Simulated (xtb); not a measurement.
# Frequency calculation of C2H5GeNS

- system: C2H5GeNS, SMILES N#C[CH2][GeH2][SH]
- method: GFN1-xTB (xtb 6.7.1)

The geometry was optimised with GFN1-xTB.

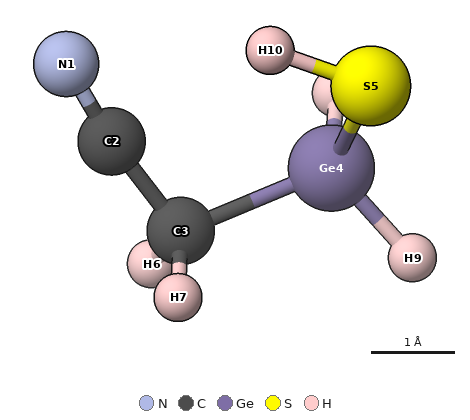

The structure (ball-and-stick view, seen at a tilt; atoms are numbered from 1 in the order of the input). Sticks mark near contacts.

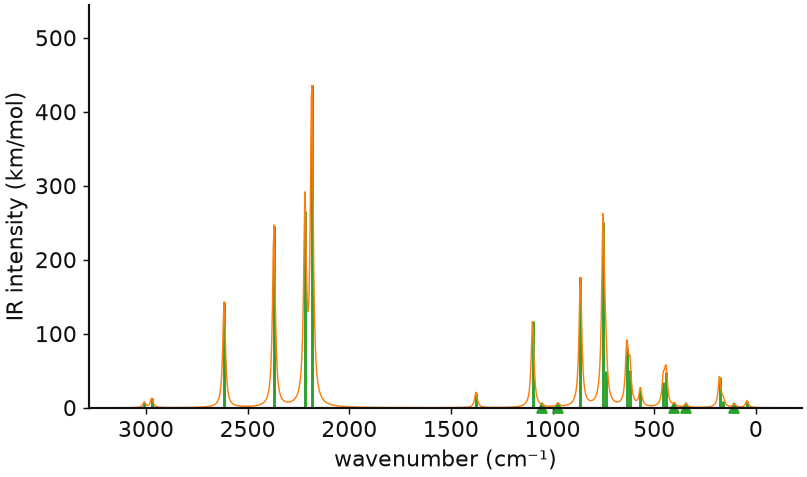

Harmonic infrared spectrum, unscaled: sticks (degenerate modes added up, dark ones marked on the axis) with a Lorentzian envelope of 16 cm⁻¹ full width, scaled to the tallest stick. 24 modes from 44 to 3009 cm⁻¹, none imaginary. The strongest line is at 2184 cm⁻¹ (436 km/mol).

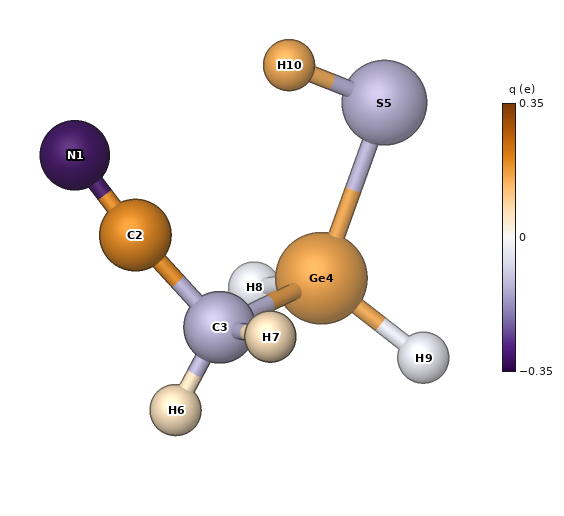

Mulliken charges, as the colour of each atom (ball-and-stick view, seen at a tilt; atoms are numbered from 1 in the order of the input). By element: N −0.33, C −0.14 to +0.21, Ge +0.20, S −0.15 and H −0.05 to +0.17 e.

The input and output of the run follow.

The input (geom.xyz)
```
10

N     -0.214884     2.471388     0.328452
C     -0.012660     1.419622     0.743265
C      0.207679     0.043452     1.101862
Ge    -0.358903    -1.012559    -0.484057
S      0.640627    -0.232809    -2.245770
H     -0.359485    -0.207895     1.999708
H      1.267297    -0.120232     1.317742
H     -1.840886    -0.958304    -0.591983
H      0.034866    -2.432218    -0.307490
H      0.636350     1.029564    -1.861710
```

File input.inp
```
$symmetry
   desy=0.05
$end
```

Command:
```bash
xtb geom.xyz -u 0 --hess --input input.inp --gfn1 | tee xtb.out
```

What the program printed
```
* xtb version 6.7.1
   ID    Z sym.   atoms
    1    7 N      1
    2    6 C      2, 3
    3   32 Ge     4
    4   16 S      5
    5    1 H      6-10

           -------------------------------------------------
          |                Calculation Setup                |
           -------------------------------------------------

          program call               : xtb geom.xyz -u 0 --hess --input input.inp --gfn1
          coordinate file            : geom.xyz
          omp threads                :                     1

########################################################################
[WARNING] Please study the warnings concerning your input carefully
-1- prog_main_parseArguments: The use of '--gfn1' is discouraged, please use '--gfn 1' next time
########################################################################

           -------------------------------------------------
          |                 G F N 1 - x T B                 |
           -------------------------------------------------

      * Hamiltonian:
        H0-scaling (s, p, d)           1.850000    2.250000    2.000000
        zeta-weighting                 0.000000
      * Dispersion:
        s8                             2.400000
        a1                             0.630000
        a2                             5.000000
        s9                             0.000000
      * Repulsion:
        kExp                           1.500000
        rExp                           1.000000
      * Coulomb:
        alpha                          2.000000
        third order                    atomic
        anisotropic                    false
      * Halogen bond correction:
        rad-scale                      1.300000
        damping                        0.440000

          ...................................................
          :                      SETUP                      :
          :.................................................:
          :  # basis functions                  42          :
          :  # atomic orbitals                  40          :
          :  # shells                           22          :
          :  # electrons                        28          :
          :  # halogen bonds                     0          :
          :  max. iterations                   250          :
          :  Hamiltonian                  GFN1-xTB          :
          :  restarted?                      false          :
          :  GBSA solvation                  false          :
          :  PC potential                    false          :
          :  electronic temp.          300.0000000     K    :
          :  accuracy                    1.0000000          :
          :  -> integral cutoff          0.2500000E+02      :
          :  -> integral neglect         0.1000000E-07      :
          :  -> SCF convergence          0.1000000E-05 Eh   :
          :  -> wf. convergence          0.2000000E-04 e    :
          :  Broyden damping             0.4000000          :
          :  net charge                          0          :
          :  unpaired electrons                  0          :
          ...................................................

 iter      E             dE          RMSdq      gap      omega  full diag
   1    -15.6454662 -0.156455E+02  0.678E+00    6.30       0.0  T
   2    -15.6667085 -0.212424E-01  0.400E+00    5.99       1.0  T
   3    -15.6030832  0.636253E-01  0.180E+00    5.72       1.0  T
   4    -15.6737139 -0.706307E-01  0.333E-01    5.73       1.0  T
   5    -15.6748854 -0.117152E-02  0.125E-01    5.86       1.0  T
   6    -15.6750787 -0.193321E-03  0.331E-02    5.88       1.0  T
   7    -15.6750882 -0.950121E-05  0.152E-02    5.88       2.1  T
   8    -15.6750909 -0.261763E-05  0.262E-03    5.88      12.1  T
   9    -15.6750909 -0.377234E-07  0.917E-04    5.88      34.5  T
  10    -15.6750909 -0.965277E-08  0.583E-04    5.88      54.2  T
  11    -15.6750909 -0.607944E-08  0.134E-04    5.88     236.4  T
  12    -15.6750909 -0.363046E-09  0.905E-06    5.88    3493.7  T

   *** convergence criteria satisfied after 12 iterations ***

         #    Occupation            Energy/Eh            Energy/eV
      -------------------------------------------------------------
         1        2.0000           -0.8794188             -23.9302
       ...           ...                  ...                  ...
         8        2.0000           -0.5142235             -13.9927
         9        2.0000           -0.4880886             -13.2816
        10        2.0000           -0.4856140             -13.2142
        11        2.0000           -0.4828279             -13.1384
        12        2.0000           -0.4728139             -12.8659
        13        2.0000           -0.4583372             -12.4720
        14        2.0000           -0.4427146             -12.0469 (HOMO)
        15                         -0.2265084              -6.1636 (LUMO)
        16                         -0.2246079              -6.1119
        17                         -0.1949851              -5.3058
        18                         -0.1812074              -4.9309
        19                         -0.1664562              -4.5295
       ...                                ...                  ...
        40                          1.2990622              35.3493
      -------------------------------------------------------------
                  HL-Gap            0.2162062 Eh            5.8833 eV
             Fermi-level           -0.3346115 Eh           -9.1052 eV

 SCC (total)                   0 d,  0 h,  0 min,  0.029 sec
 SCC setup                      ...        0 min,  0.000 sec (  0.563%)
 Dispersion                     ...        0 min,  0.000 sec (  0.231%)
 classical contributions        ...        0 min,  0.000 sec (  0.099%)
 integral evaluation            ...        0 min,  0.007 sec ( 22.950%)
 iterations                     ...        0 min,  0.009 sec ( 30.976%)
 molecular gradient             ...        0 min,  0.013 sec ( 44.062%)
 printout                       ...        0 min,  0.000 sec (  1.036%)

         :::::::::::::::::::::::::::::::::::::::::::::::::::::
         ::                     SUMMARY                     ::
         :::::::::::::::::::::::::::::::::::::::::::::::::::::
         :: total energy             -15.484978452938 Eh    ::
         :: gradient norm              0.000079117253 Eh/a0 ::
         :: HOMO-LUMO gap              5.883270000131 eV    ::
         ::.................................................::
         :: SCC energy               -15.675090917988 Eh    ::
         :: -> electrostatic           0.030343798679 Eh    ::
         :: repulsion energy           0.194341378252 Eh    ::
         :: dispersion energy         -0.004228913202 Eh    ::
         :: halogen bond corr.         0.000000000000 Eh    ::
         :: add. restraining           0.000000000000 Eh    ::
         :: total charge               0.000000000000 e     ::
         :::::::::::::::::::::::::::::::::::::::::::::::::::::

           -------------------------------------------------
          |                Numerical Hessian                |
           -------------------------------------------------
step length          :   0.00500
SCC accuracy         :   0.30000
Hessian scale factor :   1.00000
frozen atoms in %    :   0.00000    0
RMS gradient         :   0.00008
estimated CPU  time      0.02 min

writing file <hessian>.

 projected vibrational frequencies (cm⁻¹)
eigval :       -0.00    -0.00    -0.00     0.00     0.00     0.00
eigval :       43.70   105.30   160.56   178.53   343.38   400.90
eigval :      441.87   454.94   567.77   619.85   634.59   738.56
eigval :      751.60   862.90   972.92  1052.35  1098.17  1376.61
eigval :     2184.27  2217.59  2370.47  2615.45  2971.51  3008.51
           -------------------------------------------------
          |                Property Printout                |
           -------------------------------------------------

    * Orbital Energies and Occupations

         #    Occupation            Energy/Eh            Energy/eV
      -------------------------------------------------------------
         1        2.0000           -0.8794188             -23.9302
         2        2.0000           -0.7478160             -20.3491
         3        2.0000           -0.6658706             -18.1193
         4        2.0000           -0.6329944             -17.2247
         5        2.0000           -0.5751577             -15.6508
         6        2.0000           -0.5607952             -15.2600
         7        2.0000           -0.5500385             -14.9673
         8        2.0000           -0.5142235             -13.9927
         9        2.0000           -0.4880886             -13.2816
        10        2.0000           -0.4856140             -13.2142
        11        2.0000           -0.4828279             -13.1384
        12        2.0000           -0.4728139             -12.8659
        13        2.0000           -0.4583372             -12.4720
        14        2.0000           -0.4427146             -12.0469 (HOMO)
        15                         -0.2265085              -6.1636 (LUMO)
        16                         -0.2246079              -6.1119
        17                         -0.1949853              -5.3058
        18                         -0.1812075              -4.9309
        19                         -0.1664563              -4.5295
        20                         -0.1554395              -4.2297
        21                         -0.1499894              -4.0814
        22                         -0.1465830              -3.9887
        23                         -0.1213436              -3.3019
        24                         -0.0874455              -2.3795
        25                         -0.0807517              -2.1974
       ...                                ...                  ...
        40                          1.2990621              35.3493
      -------------------------------------------------------------
                  HL-Gap            0.2162061 Eh            5.8833 eV
             Fermi-level           -0.3346115 Eh           -9.1052 eV

  Mulliken/CM5 charges         n(s)   n(p)   n(d)
     1N    -0.33040 -0.45954   1.666  3.665  0.000
     2C     0.21291  0.32551   1.080  2.707  0.000
     3C    -0.13919 -0.22189   1.065  3.074  0.000
     4Ge    0.19722  0.04157   1.351  1.957  0.494
     5S    -0.15101 -0.22298   1.927  4.237 -0.012
     6H     0.06625  0.12300   0.934  0.000  0.000
     7H     0.06346  0.12045   0.937  0.000  0.000
     8H    -0.04653  0.02188   1.047  0.000  0.000
     9H    -0.04594  0.02285   1.046  0.000  0.000
    10H     0.17324  0.24916   0.827  0.000  0.000

Wiberg/Mayer (AO) data.
largest (>0.10) Wiberg bond orders for each atom

 ---------------------------------------------------------------------------
     #   Z sym  total        # sym  WBO       # sym  WBO       # sym  WBO
 ---------------------------------------------------------------------------
     1   7 N    3.026 --     2 C    2.805
     2   6 C    3.953 --     1 N    2.805     3 C    1.076
     3   6 C    3.969 --     2 C    1.076     6 H    0.939     7 H    0.932
                             4 Ge   0.879
     4  32 Ge   4.285 --     5 S    1.360     9 H    0.914     8 H    0.910
                             3 C    0.879
     5  16 S    2.380 --     4 Ge   1.360    10 H    0.917
     6   1 H    1.001 --     3 C    0.939
     7   1 H    1.002 --     3 C    0.932
     8   1 H    0.998 --     4 Ge   0.910
     9   1 H    0.998 --     4 Ge   0.914
    10   1 H    0.981 --     5 S    0.917
 ---------------------------------------------------------------------------

Topologies differ in total number of bonds
Writing topology from bond orders to xtbtopo.mol

 dipole moment from electron density (au)
     X       Y       Z
   0.2749  -0.9248   0.7747  total (Debye):    3.145

           -------------------------------------------------
          |               Frequency Printout                |
           -------------------------------------------------
Molecule has no symmetry elements
It seems to be the C1 point group
 projected vibrational frequencies (cm⁻¹)
eigval :       -0.00    -0.00    -0.00     0.00     0.00     0.00
eigval :       43.70   105.30   160.56   178.53   343.38   400.90
eigval :      441.87   454.94   567.77   619.85   634.59   738.56
eigval :      751.60   862.90   972.92  1052.35  1098.17  1376.61
eigval :     2184.27  2217.59  2370.47  2615.45  2971.51  3008.51
 reduced masses (amu)
   1: 41.99   2: 30.09   3: 43.47   4: 43.69   5: 34.17   6: 25.34   7: 22.44   8: 19.16
   9: 23.89  10:  8.54  11:  9.62  12: 12.93  13: 14.94  14: 40.82  15:  9.28  16:  8.17
  17:  4.06  18:  3.65  19:  3.61  20:  1.66  21:  9.08  22:  2.76  23:  5.74  24:  2.19
  25:  2.02  26:  1.69  27: 12.78  28:  1.95  29:  1.65  30:  1.90
 IR intensities (km·mol⁻¹)
   1:  0.26   2:  0.74   3:  1.01   4:  0.61   5:  0.90   6:  0.61   7:  9.32   8:  4.81
   9:  8.78  10: 41.65  11:  4.77  12:  4.04  13: 48.77  14: 35.56  15: 24.68  16: 50.56
  17: 80.55  18: 50.08  19:251.26  20:177.53  21:  5.15  22:  0.44  23:117.85  24: 20.70
  25:435.92  26:266.43  27:246.21  28:142.53  29: 13.01  30:  7.45
 Raman intensities (Ä⁴*amu⁻¹)
   1:  0.00   2:  0.00   3:  0.00   4:  0.00   5:  0.00   6:  0.00   7:  0.00   8:  0.00
   9:  0.00  10:  0.00  11:  0.00  12:  0.00  13:  0.00  14:  0.00  15:  0.00  16:  0.00
  17:  0.00  18:  0.00  19:  0.00  20:  0.00  21:  0.00  22:  0.00  23:  0.00  24:  0.00
  25:  0.00  26:  0.00  27:  0.00  28:  0.00  29:  0.00  30:  0.00
 output can be read by thermo (or use thermo option).
 writing <g98.out> molden fake output.
 recommended (thermochemical) frequency scaling factor: 1.0
           -------------------------------------------------
          |             Thermodynamic Functions             |
           -------------------------------------------------

c1  symmetry found (for desy threshold:  0.50E-01) used in thermo

          ...................................................
          :                      SETUP                      :
          :.................................................:
          :  # frequencies                          24      :
          :  # imaginary freq.                       0      :
          :  linear?                             false      :
          :  only rotor calc.                    false      :
          :  symmetry                               c1      :
          :  rotational number                       1      :
          :  scaling factor                  1.0000000      :
          :  rotor cutoff                   50.0000000 cm⁻¹ :
          :  imag. cutoff                  -20.0000000 cm⁻¹ :
          :.................................................:

    mode    ω/cm⁻¹     T·S(HO)/kcal·mol⁻¹    T·S(FR)/kcal·mol⁻¹   T·S(vib)
   ------------------------------------------------------------------------
       1     43.70    -1.51582 ( 36.84%)    -1.09603 ( 63.16%)    -1.25068
       2    105.30    -0.99993 ( 95.16%)    -0.83573 (  4.84%)    -0.99198
       3    160.56    -0.75826 ( 99.07%)    -0.71082 (  0.93%)    -0.75781
       4    178.53    -0.69879 ( 99.39%)    -0.67941 (  0.61%)    -0.69868
   ------------------------------------------------------------------------

   temp. (K)  partition function   enthalpy   heat capacity  entropy
                                   cal/mol     cal/K/mol   cal/K/mol   J/K/mol
 298.15  VIB   101.                 3030.393     19.024     18.425
         ROT  0.283E+06              888.752      2.981     27.925
         INT  0.286E+08             3919.145     22.005     46.350
         TR   0.174E+28             1481.254      4.968     40.863
         TOT                        5400.3994    26.9730    87.2128   364.8982

       T/K    H(0)-H(T)+PV         H(T)/Eh          T*S/Eh         G(T)/Eh
   ------------------------------------------------------------------------
    298.15    0.860608E-02    0.682309E-01    0.414376E-01    0.267933E-01
   ------------------------------------------------------------------------

         :::::::::::::::::::::::::::::::::::::::::::::::::::::
         ::                  THERMODYNAMIC                  ::
         :::::::::::::::::::::::::::::::::::::::::::::::::::::
         :: total free energy         -15.458185140334 Eh   ::
         ::.................................................::
         :: total energy              -15.484978452939 Eh   ::
         :: zero point energy           0.059624828825 Eh   ::
         :: G(RRHO) w/o ZPVE           -0.032831516220 Eh   ::
         :: G(RRHO) contrib.            0.026793312606 Eh   ::
         :::::::::::::::::::::::::::::::::::::::::::::::::::::

           -------------------------------------------------
          | TOTAL ENERGY              -15.484978452939 Eh   |
          | TOTAL ENTHALPY            -15.416747539862 Eh   |
          | TOTAL FREE ENERGY         -15.458185140334 Eh   |
          | GRADIENT NORM               0.000079142094 Eh/α |
          | HOMO-LUMO GAP               5.883268553462 eV   |
           -------------------------------------------------

------------------------------------------------------------------------
------------------------------------------------------------------------
 total:
 *  cpu-time:     0 d,  0 h,  0 min,  1.190 sec
 * ratio c/w:     0.998 speedup
 SCF:
 *  cpu-time:     0 d,  0 h,  0 min,  0.029 sec
 * ratio c/w:     1.000 speedup
 analytical hessian:
 *  cpu-time:     0 d,  0 h,  0 min,  1.148 sec
 * ratio c/w:     0.998 speedup
```

Standard error
```
normal termination of xtb
```

Results in brief

```tsv
quantity	value
outcome	converged
electrons treated	28
total energy	−15.484978 hartree
dispersion energy	−0.004229 hartree
basis functions	42
HOMO	−12.05 eV
LUMO	−6.16 eV
zero-point energy	0.059625 hartree
dipole moment	3.15 D
wavenumbers, lowest and highest	44 and 3009 cm⁻¹
hardware	1 thread of Intel Xeon @ 2.50GHz (Skylake/Cascade Lake), 189 GiB of memory available, shared host
wall time	1.3 s
peak memory	0.07 GiB
```

Settings chosen away from the usual ones: method = gfn1-xtb; task = frequencies; x = {"symmetry_threshold": 0.05}; geo = {"prev": "A"}.
